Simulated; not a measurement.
# Run report: Au, geometry relaxation

System: Au (P6/mmm, 1 atom in the cell).
Method: DFT, PBE, plane waves, PAW, no spin polarisation.

Figures and captions count atoms from 1; the log counts them from 0 in places.

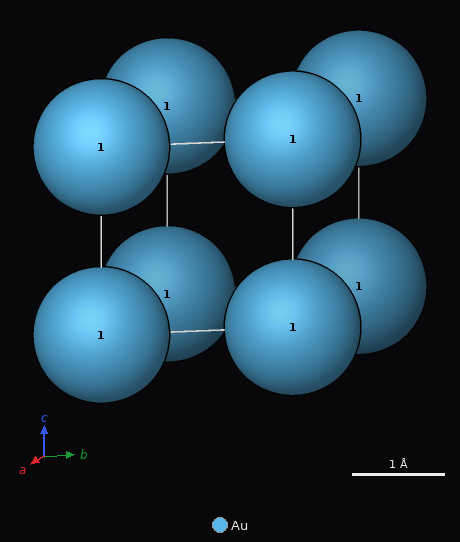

Figure 1. The structure as given in the input (spheres-only view of the cell of the calculation, seen slightly off an axis; atoms are numbered from 1 in the order of the input).

Key numbers:

```csv
quantity,value
outcome,converged
space group (tolerance 0.01 Å),P6/mmm (191)
electrons treated,19
free energy,−13134.3058 eV
Fermi energy,50.578 eV
pressure,1017.47 GPa
final volume,8.32 Å³
largest force (length of the vector) at the end,under 0.001 eV/Å
final cell,"a = 2.156 Å, b = 2.156 Å, c = 2.067 Å, α = 90.00°, β = 90.00°, γ = 120.00°"
hardware,"1 thread of Arm Neoverse V2, 24 GiB of memory available, shared host"
wall time,6.4 s
peak memory,0.28 GiB
```

Settings chosen away from the usual ones: basis.ecutrho_ratio = 4, accuracy = "low". These settings are looser than, or depart from, a standard set-up, so the numbers are not reference values for this system. The input asks for low accuracy. Spin–orbit coupling is left out, which matters for Au.

Input file:
```yaml
crystal:
  lattice:
    - [2.1309686927, 0.0, 0.0]
    - [-1.0654843464, 1.8454730226, 0.0]
    - [0.0, 0.0, 2.1152419976]
  atoms:
    - { symbol: Au, position: [0.0, 0.0, 0.0] }
kpoints:
  mp_grid: { grid: [15, 15, 14] }
scf:
  occupations: { method: fermi_dirac, width: 0.08 }
hamiltonian:
  xc: pbe
  pseudopotentials: { kind: paw }
output:
  forces: true
  stress: true
relax:
  f_tol: 0.005
  max_steps: 30
  cell: { stress_tol: 0.68, fix: [volume] }
basis:
  ecutrho_ratio: 4
accuracy: low
```

Run as:
```bash
dft run input.yaml --threads 1 --pin off --max-ram 2048MiB --backend cpu --events-out ev --progress --plain --runs-dir out
```

Log:
```
The last accepted step is kept in [file] (removed where the run ends without a failure and the disk answers)
Engine: dft, aarch64-unknown-linux-gnu
Pseudopotentials: kind: paw
Pseudopotential: Au, paw, valence charge 19, recommended cutoff 420 eV (normal), Au.paw
Functional definition: PBE
  parameter kappa = 0.804
  parameter beta = 0.06672455060314922
  exchange = pbe_x(kappa = kappa, mu = beta*pi^2/3)
  correlation = pbe_c(beta = beta)
Crystal: 1 atoms, lattice volume = 8.318 Å³
Basis set: ecut = 420 eV, 151 PW (Γ), exchange–correlation on 30×30×30 points (8 copies of the dense FFT grid, shifted against one another)
Bands: 14, of which v1, the nominal top of the filled ones, is band 10 counted from 1 (9 counted from 0)
Symmetry: 24 space group operations
Space group: P6/mmm (ITA 191), of the structure as read, at distance tolerance 2.0e-5 Å
k-points: 216 of 3150
Non-local potential: Au, projectors of the file, l = 0: 3, l = 1: 2, l = 2: 2, l = 3: 1
PAW form: soft (Blöchl's): semilocal exchange-correlation on the pseudo side does not see the compensation charge
PAW one-centre angular grid: Au, 590 points (default); XC on 64 Gauss nodes
Initial density: superposition of atomic densities (neutral atoms: chi_scale 0, normalization atom), corrected by the library's trained network
Initial wavefunctions: pseudopotential atomic-orbital guess
Functional: x = pbe(κ = 0.804, μ = 0.2195149727645171), c = pbe(β = 0.06672455060314922)
SCF iter   1: F=—  HF=-13134.163216 eV  |F-HF|=—  |Δ(HF+E_count)|=         —  Δρ=2.50e-2  dr2=2.82e-2  ethr=1.77e-3  ⟨swp⟩=5.4  Hψ=17040  notcnv=0
preconditioner: auto → none  [metal: Δε(μ)=0.150 eV  Ē_g=26.589 eV  σ=0.080 eV  W_gap=0.43  n_scr=2 (ndim 8)  ℏωp=42.7 eV  f_vac=0.000  D(μ)=0.26/eV (n_scr^D=0)  sad-step TF]
SCF iter   2: F=—  HF=-13134.169094 eV  |F-HF|=—  |Δ(HF+E_count)|=   5.88e-3  Δρ=1.45e-2  dr2=9.57e-3  ethr=1.48e-4  ⟨swp⟩=1.4  Hψ=4845  notcnv=0  defer=8
SCF iter   3: F=—  HF=-13134.170317 eV  |F-HF|=—  |Δ(HF+E_count)|=   1.22e-3  Δρ=1.11e-3  dr2=3.19e-5  ethr=5.04e-5  ⟨swp⟩=2.6  Hψ=4999  notcnv=0  defer=8
SCF iter   4: F=—  HF=-13134.170391 eV  |F-HF|=—  |Δ(HF+E_count)|=   7.40e-5  Δρ=1.47e-4  dr2=7.61e-7  ethr=1.68e-7  ⟨swp⟩=2.0  Hψ=4819  notcnv=0  defer=8
iter 5 did not close the SCF: its close was put off for the readings that it lacked (scf_convergence_deferred on its scf_iter line)
SCF iter   5: F=-13134.170390 eV  HF=-13134.170391 eV  |F-HF|=2.93e-8  |Δ(HF+E_count)|=   2.69e-8  Δρ=3.02e-5  dr2=4.95e-8  ethr=4.00e-9  ⟨swp⟩=2.0  Hψ=4892  notcnv=0  defer=8
SCF iter   6: F=-13134.170390 eV  HF=-13134.170390 eV  |F-HF|=7.28e-12  |Δ(HF+E_count)|=   1.47e-8  Δρ=3.18e-6  dr2=2.37e-10  ethr=2.60e-10  ⟨swp⟩=2.6  Hψ=10568  notcnv=0
SCF 1 converged in 6 iterations: F = -13134.170390 eV  dr2 = 2.37e-10
  greatest PAW one-centre occupation: 1.005 electrons in one spin orbital (limit 2), on the Au atom at site 0 (counted from 0), in its partial waves of l = 1
relax step   1: F+E_penalty+E_count = -13134.17039050 eV  Δ(F+E_penalty+E_count) = +0.000e0 eV  max|allowed force component| = 0.000e0 eV/Å  Δτ_max = 0.0000 Å  P = +1024.950 GPa  Ω = 8.318 Å³  fix = [volume]  reactions: volume +1024.950 GPa  (6 SCF iters, dr2 threshold 1.00e-7 eV, accepted)
Basis set: ecut = 420 eV, 163 PW (Γ), exchange–correlation on 30×30×30 points (8 copies of the dense FFT grid, shifted against one another)
Initial density: handed on by an earlier stage of this run
Initial wavefunctions: those handed on with the density
iter 1 solved again at ethr=7.54e-6 eV; its pass at ethr=3.10e-3 eV (dr2=1.43e-3 eV) is discarded
SCF iter   1: F=—  HF=-13134.122940 eV  |F-HF|=—  |Δ(HF+E_count)|=         —  Δρ=8.93e-3  dr2=1.39e-3  ethr=7.54e-6  ⟨swp⟩=1.7  Hψ=22726  notcnv=0
preconditioner: auto → none  [metal: Δε(μ)=0.079 eV  Ē_g=26.458 eV  σ=0.080 eV  W_gap=0.24  n_scr=2 (ndim 8)  ℏωp=42.7 eV  f_vac=0.000  D(μ)=0.19/eV (n_scr^D=0)]
SCF iter   2: F=—  HF=-13134.123171 eV  |F-HF|=—  |Δ(HF+E_count)|=   2.31e-4  Δρ=4.13e-3  dr2=2.39e-4  ethr=7.34e-6  ⟨swp⟩=1.1  Hψ=3037  notcnv=0
SCF iter   3: F=—  HF=-13134.123317 eV  |F-HF|=—  |Δ(HF+E_count)|=   1.46e-4  Δρ=4.65e-4  dr2=7.46e-6  ethr=1.26e-6  ⟨swp⟩=2.1  Hψ=3816  notcnv=0
SCF iter   4: F=—  HF=-13134.123323 eV  |F-HF|=—  |Δ(HF+E_count)|=   6.76e-6  Δρ=6.34e-5  dr2=7.33e-8  ethr=5.26e-10  ⟨swp⟩=3.9  Hψ=13031  notcnv=0
SCF iter   5: F=-13134.123324 eV  HF=-13134.123324 eV  |F-HF|=4.94e-9  |Δ(HF+E_count)|=   1.50e-7  Δρ=1.20e-5  dr2=2.14e-9  ethr=3.86e-10  ⟨swp⟩=2.8  Hψ=10571  notcnv=0
SCF 2 converged in 5 iterations: F = -13134.123324 eV  dr2 = 2.14e-9
  greatest PAW one-centre occupation: 1.006 electrons in one spin orbital (limit 2), on the Au atom at site 0 (counted from 0), in its partial waves of l = 1
relax step   2: F+E_penalty+E_count = -13134.12332353 eV  Δ(F+E_penalty+E_count) = +4.707e-2 eV  max|allowed force component| = 0.000e0 eV/Å  Δτ_max = 0.0000 Å  P = +1021.582 GPa  Ω = 8.318 Å³  energy of the carried Pulay correction = -1.118e-4 eV  fix = [volume]  (5 SCF iters, dr2 threshold 1.00e-7 eV, rejected (line search))
iter 1 solved again at ethr=3.00e-6 eV; its pass at ethr=3.10e-3 eV (dr2=5.71e-4 eV) is discarded
SCF iter   1: F=—  HF=-13134.305299 eV  |F-HF|=—  |Δ(HF+E_count)|=         —  Δρ=5.21e-3  dr2=5.47e-4  ethr=3.00e-6  ⟨swp⟩=1.9  Hψ=22339  notcnv=0
preconditioner: auto → none  [insulator: Δε(μ)=0.238 eV  Ē_g=26.497 eV  σ=0.080 eV  W_gap=0.52  n_scr=2 (ndim 8)  ℏωp=42.7 eV  f_vac=0.000  D(μ)=0.13/eV (n_scr^D=0)  ε∞_Penn≈3.6]
SCF iter   2: F=—  HF=-13134.305342 eV  |F-HF|=—  |Δ(HF+E_count)|=   4.26e-5  Δρ=2.36e-3  dr2=8.29e-5  ethr=2.88e-6  ⟨swp⟩=1.6  Hψ=3931  notcnv=0
SCF iter   3: F=—  HF=-13134.305398 eV  |F-HF|=—  |Δ(HF+E_count)|=   5.56e-5  Δρ=3.42e-4  dr2=2.86e-6  ethr=4.37e-7  ⟨swp⟩=1.5  Hψ=3434  notcnv=0
SCF iter   4: F=—  HF=-13134.305391 eV  |F-HF|=—  |Δ(HF+E_count)|=   6.76e-6  Δρ=3.55e-5  dr2=2.54e-8  ethr=1.51e-8  ⟨swp⟩=2.3  Hψ=4632  notcnv=0
SCF iter   5: F=—  HF=-13134.305396 eV  |F-HF|=—  |Δ(HF+E_count)|=   5.31e-6  Δρ=6.10e-6  dr2=5.62e-10  ethr=9.73e-12  ⟨swp⟩=5.1  Hψ=10880  notcnv=0
SCF iter   6: F=-13134.305396 eV  HF=-13134.305396 eV  |F-HF|=9.09e-12  |Δ(HF+E_count)|=   1.12e-9  Δρ=3.50e-7  dr2=4.59e-12  ethr=2.96e-12  ⟨swp⟩=2.8  Hψ=9534  notcnv=0
SCF 3 converged in 6 iterations: F = -13134.305396 eV  dr2 = 4.59e-12
relax step   3: F+E_penalty+E_count = -13134.30539605 eV  Δ(F+E_penalty+E_count) = -1.350e-1 eV  max|allowed force component| = 0.000e0 eV/Å  Δτ_max = 0.0000 Å  P = +1017.602 GPa  Ω = 8.318 Å³  energy of the carried Pulay correction = -5.023e-5 eV  fix = [volume]  reactions: volume +1017.602 GPa  (6 SCF iters, accepted)
iter 1 solved again at ethr=8.91e-9 eV; its pass at ethr=3.10e-3 eV (dr2=1.69e-6 eV) is discarded
SCF iter   1: F=—  HF=-13134.305736 eV  |F-HF|=—  |Δ(HF+E_count)|=         —  Δρ=2.32e-4  dr2=8.03e-7  ethr=8.91e-9  ⟨swp⟩=3.1  Hψ=20371  notcnv=0
preconditioner: auto → none  [metal: Δε(μ)=0.219 eV  Ē_g=26.498 eV  σ=0.080 eV  W_gap=0.49  n_scr=2 (ndim 8)  ℏωp=42.7 eV  f_vac=0.000  D(μ)=0.13/eV (n_scr^D=0)]
SCF iter   2: F=—  HF=-13134.305748 eV  |F-HF|=—  |Δ(HF+E_count)|=   1.20e-5  Δρ=1.09e-4  dr2=1.63e-7  ethr=4.23e-9  ⟨swp⟩=1.5  Hψ=3126  notcnv=0
SCF iter   3: F=-13134.305748 eV  HF=-13134.305748 eV  |F-HF|=1.16e-9  |Δ(HF+E_count)|=   8.97e-8  Δρ=7.11e-6  dr2=2.27e-9  ethr=5.26e-10  ⟨swp⟩=4.2  Hψ=9091  notcnv=0
SCF 4 converged in 3 iterations: F = -13134.305748 eV  dr2 = 2.27e-9
relax step   4: F+E_penalty+E_count = -13134.30574766 eV  Δ(F+E_penalty+E_count) = -3.516e-4 eV  max|allowed force component| = 0.000e0 eV/Å  Δτ_max = 0.0000 Å  P = +1017.464 GPa  Ω = 8.318 Å³  energy of the carried Pulay correction = -5.304e-5 eV  fix = [volume]  reactions: volume +1017.464 GPa  (3 SCF iters, dr2 threshold 1.00e-7 eV, accepted)
Initial wavefunctions: pseudopotential atomic-orbital guess (no wavefunctions were taken with the density)
iter 1 solved again at ethr=1.82e-8 eV; its pass at ethr=3.10e-3 eV (dr2=3.45e-6 eV) is discarded
SCF iter   1: F=—  HF=-13134.305747 eV  |F-HF|=—  |Δ(HF+E_count)|=         —  Δρ=1.51e-4  dr2=3.42e-7  ethr=1.82e-8  ⟨swp⟩=3.1  Hψ=24272  notcnv=0
SCF iter   2: F=—  HF=-13134.305758 eV  |F-HF|=—  |Δ(HF+E_count)|=   1.12e-5  Δρ=6.65e-5  dr2=5.87e-8  ethr=1.80e-9  ⟨swp⟩=2.3  Hψ=4006  notcnv=0
SCF iter   3: F=-13134.305758 eV  HF=-13134.305758 eV  |F-HF|=5.06e-10  |Δ(HF+E_count)|=   1.99e-8  Δρ=6.22e-6  dr2=4.89e-10  ethr=9.73e-12  ⟨swp⟩=3.5  Hψ=12056  notcnv=0
SCF 5 converged in 3 iterations: F = -13134.305758 eV  dr2 = 4.89e-10
relax step   5: F+E_penalty+E_count = -13134.30575822 eV  Δ(F+E_penalty+E_count) = -1.055e-5 eV  max|allowed force component| = 0.000e0 eV/Å  Δτ_max = 0.0000 Å  P = +1017.470 GPa  Ω = 8.318 Å³  fix = [volume]  reactions: volume +1017.470 GPa  stress off target by 5.00e-1 GPa on what of the cell is left free  SCF on the basis re-selected at this cell (its energy is not comparable with the rows above)  (3 SCF iters)
```

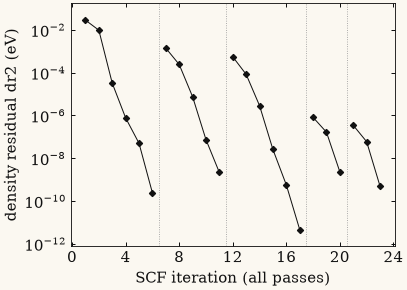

Figure 2. Convergence of the self-consistent field: density residual dr2 against the SCF iteration. The dotted lines part the SCF passes of the relaxation: geometry steps, rejected trials and re-solves on a re-selected basis. The 5 passes take 3 to 6 iterations each, 23 in all.

```
basis re-selected at this cell: Δ(F+E_penalty+E_count) = -1.055e-5 eV, ΔP = +0.006 GPa vs the last step (what re-selecting the basis moved, of the pressure what is left beyond the Pulay correction that the steps carried, after the strain that the cell walked since its last selection, with what the two solves' SCF thresholds leave and, on support functions, any second-order correction that the steps lacked; it is no measure of the basis error at this ecutwfc). This SCF's stress stands 5.00e-1 GPa from its target on what of the cell is left free (relax.cell.stress_tol is 6.80e-1 GPa) and its largest allowed force component is 0.00e0 eV/Å (relax.f_tol is 5.00e-3 eV/Å): within both
SCF converged after 3 iterations
Free energy (F): -13134.305758 eV
Harris-Foulkes:  -13134.305758 eV  (|F-HF|=5.06e-10)
Internal energy: -13134.302952 eV  (E = F + TS)
E sigma→0 (E₀):  -13134.304355 eV
Entropy (-TS):   -0.002806 eV (-2.806 meV/atom)
Fermi energy:    50.577625 eV
--- Per-component energies (eV) ---
  E_band       = 246.204820
  E_kinetic    = 659.043433
  E_local      = -670.229399  (includes V_loc(G=0)·N_el)
  E_nonlocal   = 81.560370
  E_hartree    = 421.474769
  E_xc         = -242.390808
  E_vxc        = -294.758131  (∫ρ·V_xc dr)
  E_paw        = -9715.402433  (= ΣΔE_a)
  E_vpaw       = -372.362306  (= ΣTr[D̂ρ^β])
  E_aug_tail   = 0.001327  (compensation charges beyond the density's cutoff)
  E_ewald      = -3668.360211
  E_smearing   = -0.002806  (= −TS)
  E_closure    = 0.000000  (closes the sum)
  Σ components = -13134.305758   (vs F -13134.305758, Δ=0.00e0)
--- Forces (eV/Å), atoms counted from 1 ---
  atom   1  Au     0.00000000     0.00000000     0.00000000
  max |Σ_I F_I| component: 1.64e-32 eV/Å
--- Stress (GPa, compression-positive) ---
     1017.220129       0.000000       0.000000
        0.000000    1017.220129       0.000000
        0.000000       0.000000    1017.970576
  P = ⅓ Tr σ = 1017.4703 GPa (10174.703 kbar)
--- Relaxed structure (4 steps of the walk, 3 accepted, 1 SCFs on fresh bases) ---
  F+E_penalty+E_count = -13134.30575822 eV   max|allowed force component| = 0.000e0 eV/Å   (the final SCF, on the basis selected at the relaxed cell)
  cell:  # Å, volume = 8.3185 Å³
    - [2.1557453416163295, 2.9203181713972875e-11, 0.0]
    - [-1.0778726708334556, 1.8669302299151032, 0.0]
    - [0.0, 0.0, 2.06689915014569]
  atoms:
    - { symbol: Au, position: [0.0, 0.0, 0.0] }
```

Trajectory as extended XYZ (Å, eV, eV/Å), 5 frames, from step=1 to step=5:
```
1
Lattice="2.1310 0.0000 0.0000 -1.0655 1.8455 0.0000 0.0000 0.0000 2.1152" Properties=species:S:1:pos:R:3:forces:R:3 step=1 energy=-13134.17039 pressure_GPa=1024.95
Au    0.0000    0.0000    0.0000    0.0000   0.0000   0.0000
1
Lattice="2.1842 0.0000 0.0000 -1.0921 1.8916 0.0000 0.0000 0.0000 2.0134" Properties=species:S:1:pos:R:3:forces:R:3 step=2 energy=-13134.12332 pressure_GPa=1021.58 accepted=F
Au    0.0000    0.0000    0.0000    0.0000   0.0000   0.0000
1
Lattice="2.1544 0.0000 0.0000 -1.0772 1.8658 0.0000 0.0000 0.0000 2.0695" Properties=species:S:1:pos:R:3:forces:R:3 step=3 energy=-13134.30540 pressure_GPa=1017.60
Au    0.0000    0.0000    0.0000    0.0000   0.0000   0.0000
1
Lattice="2.1557 0.0000 0.0000 -1.0779 1.8669 0.0000 0.0000 0.0000 2.0669" Properties=species:S:1:pos:R:3:forces:R:3 step=4 energy=-13134.30575 pressure_GPa=1017.46
Au    0.0000    0.0000    0.0000    0.0000   0.0000   0.0000
1
Lattice="2.1557 0.0000 0.0000 -1.0779 1.8669 0.0000 0.0000 0.0000 2.0669" Properties=species:S:1:pos:R:3:forces:R:3 step=5 energy=-13134.30576 pressure_GPa=1017.47
Au    0.0000    0.0000    0.0000    0.0000   0.0000   0.0000
```
